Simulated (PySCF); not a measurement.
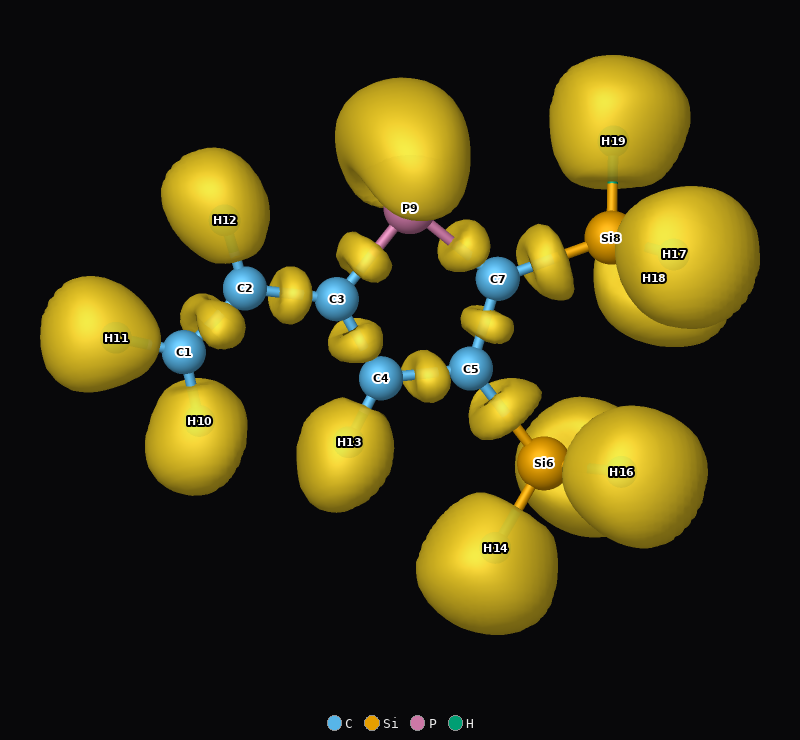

C₆H₁₀PSi₂ (SMILES C=Cc1cc([SiH3])c([SiH3])[p-]1) (charge −1). Isosurface of the ELF at 0.8 (yellow), seen at a tilt. Core shells and regions of very low density are left out.

Geometry: GFN2-xTB.

Computed with PBE0/pcSseg-1, SCF density, gas phase, non-relativistic (PySCF 2.14.0).

```xyz
19

C     3.8096   -0.0111   -0.4316
C     2.8108    0.8436   -0.6722
C     1.4144    0.6318   -0.4233
C     0.8195   -0.5140    0.1008
C    -0.5666   -0.4332    0.2367
Si   -1.5895   -1.8170    0.9175
C    -1.0714    0.8160   -0.1927
Si   -2.8530    1.3193   -0.1984
P     0.2026    1.8739   -0.7672
H     3.6411   -0.9867   -0.0058
H     4.8370    0.2357   -0.6553
H     3.0530    1.8124   -1.1020
H     1.3816   -1.3957    0.3770
H    -0.7489   -2.9960    1.2064
H    -2.2742   -1.5065    2.1907
H    -2.6491   -2.2948    0.0056
H    -3.6565    0.6841   -1.2688
H    -3.5528    0.9776    1.0578
H    -3.0175    2.7699   -0.3829
```

Describe the localisation domains.

At this value the surface marks out five regions between bonded C–C atoms (shared pairs), two regions between bonded C–P atoms (shared pairs), two regions between bonded C–Si atoms (shared pairs), ten regions around hydrogen nuclei and one lobe on P, pointing away from the bonds (lone pairs). Profiles from the grid: C–C (1.34 Å): the ELF peaks at about 0.95 between the atoms (a short, multiple covalent bond). C–P (1.75 Å): the ELF peaks at about 0.90 between the atoms: a covalent bond.

Cost: the PBE0/pcSseg-1 NMR shielding run behind this (19 atoms in its input) took 49 s (wall time) on one thread of Arm Neoverse V2, with a peak memory of 1.1 GiB. The host was shared with other jobs.
